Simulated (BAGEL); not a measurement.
**HF/6-31G(d) (density fitting with qzvpp-jkfit, spherical functions) run of [SiH3]+ (SMILES [SiH3+])**

Aim: the vertical ionisation energy of [SiH3]+ at HF/6-31G* (density fitting with qzvpp-jkfit, spherical functions), from 2 runs. 

The results are computed with BAGEL 1.2.2.

2 further runs of the same task are left out: 2 that didn't finish.

## 1. The system as given

[SiH3]+: 4 atoms, total charge +1, spin state singlet. As SMILES, `[SiH3+]`. Geometry: relaxed at PBE0-D4/def2-TZVP.

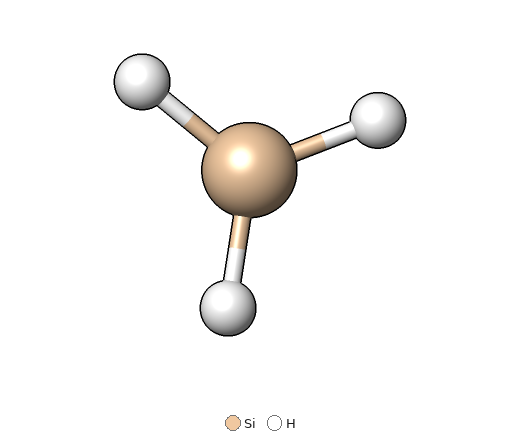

The structure, seen from a chosen angle (silicon light orange, hydrogen white).

## 2. The energy at HF/6-31G(d) (density fitting with qzvpp-jkfit, spherical functions)

The input, hf.json:

```json
{ "bagel" : [

{
  "title" : "molecule",
  "basis" : "6-31gs.json",
  "df_basis" : "qzvpp-jkfit",
  "angstrom" : true,
  "geometry" : [
    { "atom" : "Si", "xyz" : [    0.000000,    0.000000,    0.000000 ] },
    { "atom" : "H", "xyz" : [    0.686900,    0.675400,    1.113000 ] },
    { "atom" : "H", "xyz" : [   -0.118400,   -1.467200,   -0.009900 ] },
    { "atom" : "H", "xyz" : [   -0.568500,    0.791700,   -1.103100 ] }
  ]
},
{ "title" : "hf", "charge" : 1 },
{ "title" : "print", "file" : "orbitals.molden", "orbitals" : true }

]}
```

The basis set 6-31G* is read from a file made from the Basis Set Exchange's data (not shown).

Command:

```sh
$ BAGEL_NUM_THREADS=1 BAGEL hf.json > hf.out
```

Standard output:

```text
* using 1 threads per process

  ===============================================================
  ===============================================================

  *** Geometry ***

  { "atom" : "Si", "xyz" : [      0.000000,      0.000000,      0.000000 ] },
  { "atom" : "H", "xyz" : [      1.298053,      1.276321,      2.103265 ] },
  { "atom" : "H", "xyz" : [     -0.223744,     -2.772606,     -0.018708 ] },
  { "atom" : "H", "xyz" : [     -1.074309,      1.496096,     -2.084557 ] },

  Number of auxiliary basis functions:      182

  Since a DF basis is specified, we compute 2- and 3-index integrals:
    o Being stored without compression. Storage requirement is 0.001 GB

  Number of basis functions:       24
  Number of electrons      :       17

    * METHOD: MOLECULE                             0.02

  *** RHF ***

  === Nuclear Repulsion ===
    15.7214500870

      * DIIS with orbital gradients will be used.

  === RHF iteration (6-31gs.json) ===
      0       -290.28144884          0.01916441           0.00
      1       -290.32613981          0.00413762           0.00
      2       -290.32755790          0.00060170           0.00
      3       -290.32758989          0.00007405           0.00
      4       -290.32759044          0.00000735           0.00
      5       -290.32759044          0.00000119           0.00
      6       -290.32759044          0.00000009           0.00
      7       -290.32759044          0.00000001           0.00
    * SCF iteration converged.

    * Permanent dipole moment:
           (    0.000002,    -0.000054,     0.000005) a.u.

    * METHOD: HF                                   0.03

    * METHOD: PRINT                                0.00

  ===============================================================
```

Run time: 0.24 s. Hardware: 1 thread of Intel Xeon Platinum 8488C (Sapphire Rapids), shared host.

## 3. Doublet [SiH3]2+

The input, input.json:

```json
{ "bagel" : [

{
  "title" : "molecule",
  "basis" : "6-31gs.json",
  "df_basis" : "qzvpp-jkfit",
  "angstrom" : true,
  "geometry" : [
    { "atom" : "Si", "xyz" : [       0.000000,       0.000000,       0.000000 ] },
    { "atom" : "H", "xyz" : [       0.686900,       0.675400,       1.113000 ] },
    { "atom" : "H", "xyz" : [      -0.118400,      -1.467200,      -0.009900 ] },
    { "atom" : "H", "xyz" : [      -0.568500,       0.791700,      -1.103100 ] }
  ]
},

{
  "title" : "uhf",
  "charge" : 2,
  "nopen" : 1
},

{
  "title" : "print",
  "file" : "orbitals.molden",
  "orbitals" : true
}

]}
```

The basis set 6-31G* is read from a file made from the Basis Set Exchange's data (not shown).

Command:

```sh
$ BAGEL_NUM_THREADS=1 BAGEL input.json > input.out
```

Standard output:

```text
* using 1 threads per process

  ===============================================================
  ===============================================================

  *** Geometry ***

  { "atom" : "Si", "xyz" : [      0.000000,      0.000000,      0.000000 ] },
  { "atom" : "H", "xyz" : [      1.298053,      1.276321,      2.103265 ] },
  { "atom" : "H", "xyz" : [     -0.223744,     -2.772606,     -0.018708 ] },
  { "atom" : "H", "xyz" : [     -1.074309,      1.496096,     -2.084557 ] },

  Number of auxiliary basis functions:      182

  Since a DF basis is specified, we compute 2- and 3-index integrals:
    o Being stored without compression. Storage requirement is 0.001 GB

  Number of basis functions:       24
  Number of electrons      :       17

    * METHOD: MOLECULE                             0.04

  *** Open-shell HF ***

  === Nuclear Repulsion ===
    15.7214500870

      * DIIS with orbital gradients will be used.

  === UHF iteration (6-31gs.json) ===
      0       -289.47965438          0.04771089           0.00
      1       -289.57778772          0.01181249           0.00
      2       -289.58339526          0.00488671           0.00
      3       -289.58479624          0.00199694           0.00
      4       -289.58504611          0.00036343           0.00
      5       -289.58505821          0.00007355           0.00
      6       -289.58506127          0.00003653           0.00
      7       -289.58506223          0.00002562           0.00
      8       -289.58506258          0.00002283           0.00
      9       -289.58506271          0.00002283           0.00
     10       -289.58506258          0.00002213           0.00
     11       -289.58506164          0.00001449           0.00
     12       -289.58506098          0.00000498           0.00
     13       -289.58506098          0.00000264           0.00
     14       -289.58506098          0.00000121           0.00
     15       -289.58506098          0.00000034           0.00
     16       -289.58506098          0.00000013           0.00
     17       -289.58506098          0.00000004           0.00
     18       -289.58506098          0.00000001           0.00
     19       -289.58506098          0.00000000           0.00
    * SCF iteration converged.

    * S^2 (UHF) is 0.7726

    * Permanent dipole moment:
           (    0.052511,     0.650694,     0.004389) a.u.

    * METHOD: UHF                                  0.10

    * METHOD: PRINT                                0.00

  ===============================================================
```

Run time: 0.36 s. Hardware: 1 thread of Intel Xeon Platinum 8488C (Sapphire Rapids), shared host.

## 4. Results

At HF/6-31G* (density fitting with qzvpp-jkfit, spherical functions):

| quantity | value |
| --- | --- |
| singlet [SiH3]+: total energy | -290.32759 Eh |
| singlet [SiH3]+: HOMO energy | -21.11 eV |
| singlet [SiH3]+: LUMO energy | -6.67 eV |
| singlet [SiH3]+: HOMO–LUMO gap | 14.44 eV |
| doublet [SiH3]2+: total energy | -289.58506 Eh |
| doublet [SiH3]2+: ⟨S²⟩ | 0.773 |
| vertical ionisation energy (to the doublet dication) | 20.205 eV |

Removing an electron at fixed nuclei costs 20.21 eV (466 kcal/mol). The negative HOMO energy of the first species, 21.11 eV, lies 0.90 eV above that difference.
